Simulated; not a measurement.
**C₂H₇NOSi (SMILES NC1([SiH3])CO1): density, localisation and related maps**

Input

```
crystal:
  periodic: [false, false, false]
  atoms:
    - { symbol: "N", position_ang: [-1.0444, 1.2236, 0.3081] }
    - { symbol: C, position_ang: [-0.3063, 0.0712, -0.0332] }
    - { symbol: Si, position_ang: [1.5683, 0.2444, -0.1669] }
    - { symbol: C, position_ang: [-0.7555, -1.2902, 0.2985] }
    - { symbol: O, position_ang: [-0.9154, -0.7624, -1.0408] }
    - { symbol: H, position_ang: [-0.9243, 2.0084, -0.4054] }
    - { symbol: H, position_ang: [-2.0574, 1.0502, 0.1982] }
    - { symbol: H, position_ang: [2.2556, -1.0234, -0.5922] }
    - { symbol: H, position_ang: [2.1826, 0.6206, 1.2112] }
    - { symbol: H, position_ang: [1.9616, 1.3072, -1.1076] }
    - { symbol: H, position_ang: [-1.7563, -1.3807, 0.8957] }
    - { symbol: H, position_ang: [-0.1315, -2.1241, 0.4684] }
basis:
  gaussian: { orbitals: def2-SVP }
hamiltonian:
  xc: pbe
  dispersion: d4
relax:
  f_tol: 0.015
  max_steps: 40
output:
  orbitals: {}
```

Launched as:

```sh
dft run input.yaml --threads 2 --pin off --max-ram 3072MiB --backend cpu --events-out ev --progress --plain --runs-dir out
```

The fields are those of the relaxed geometry.

Computed with RKS PBE-D4/def2-SVP.

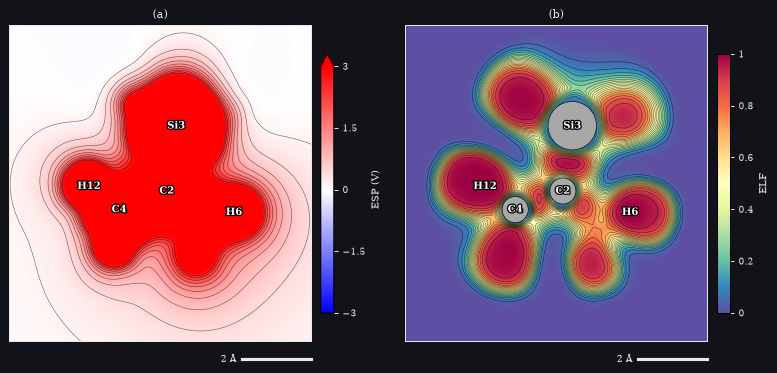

Figure 1. (a) molecular electrostatic potential; (b) ELF on the plane of atoms Si3, C2 and C4. Grey discs cover the atomic cores in the ELF map.

What do the fields say about this system?

The plane passes through C, Si and H nuclei. C–C (1.48 Å): the ELF peaks at about 0.90 between the atoms, as expected for a shared electron pair. C–Si (1.91 Å): the ELF peaks at about 1 between the atoms, as expected for a shared electron pair. C–H (1.11 Å): the ELF climbs to about 1 towards the hydrogen, as it does in any bond to H; a covalent bond by its length. The potential has no marked negative region in this plane.

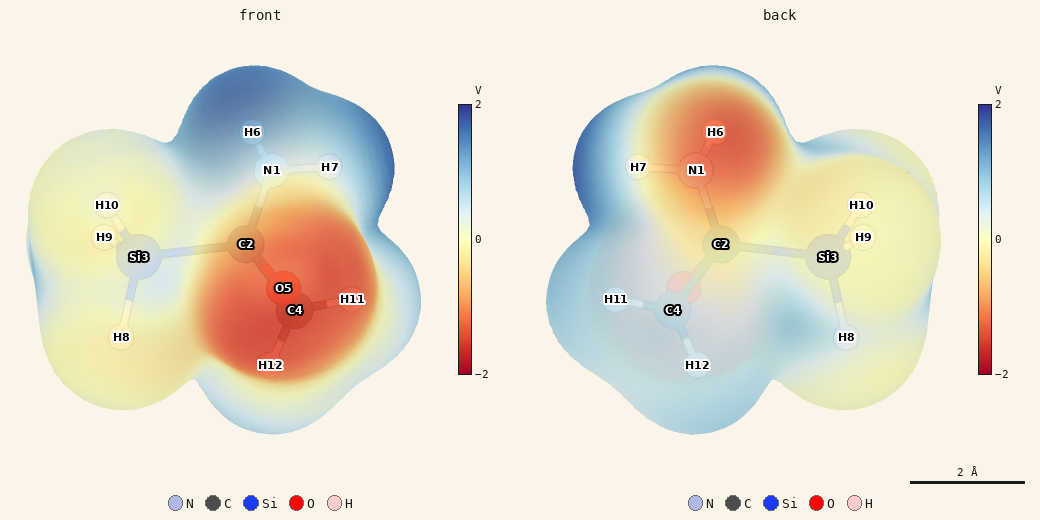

Figure 2. The molecular electrostatic potential painted on the density surface at 0.002 e/bohr³, seen from the front and from behind; red is negative and blue positive.

Describe the electrostatic potential map.

The most negative region (about −1.5 V) lies over O5, the most positive (about +1.6 V) over H6 and H7. O5 is a likely acceptor of a hydrogen bond.

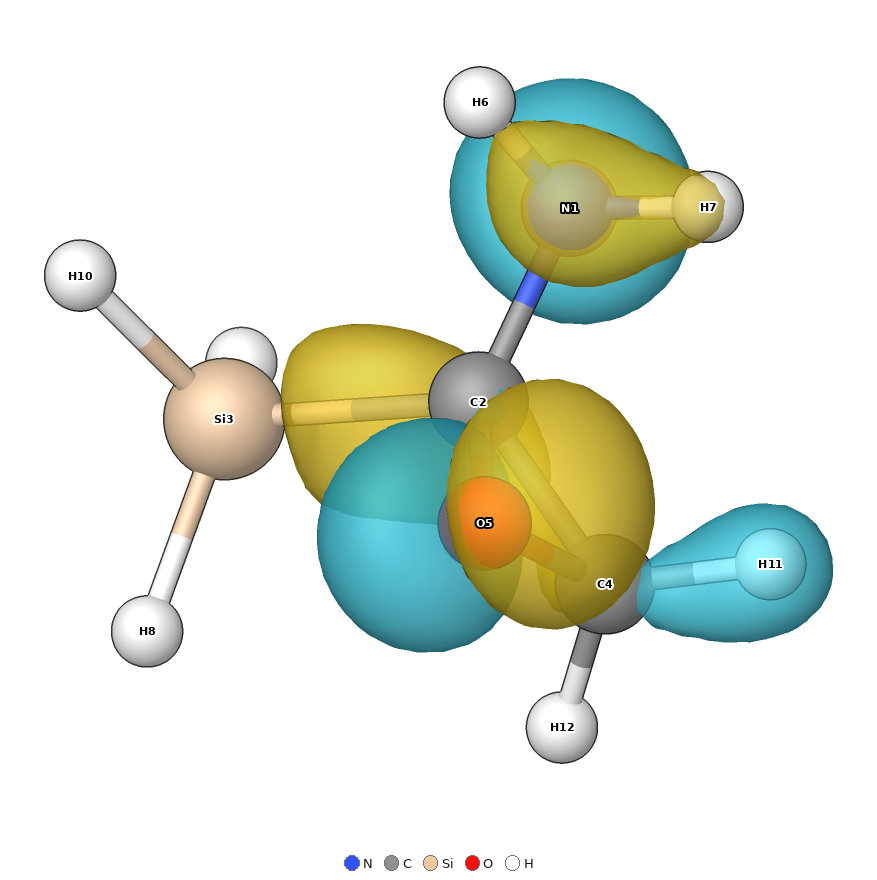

Figure 3. The HOMO−1 at ±0.15 Å⁻³ᐟ² (yellow and cyan are the two phases), seen at a tilt.

What is the character of this orbital?

Its weight (Hirshfeld) is mainly on O5 (about 45 %), N1 (about 25 %), C2 (about 10 %) and Si3 (about 5 %). Its energy is −6.16 eV.

Run time: the PBE-D4/def2-SVP relaxation behind this (12 atoms in its input) took 22 s of wall time on 2 threads of Arm Neoverse V1, with a peak memory of 0.15 GiB. The host was shared with other jobs. The program was a development build.
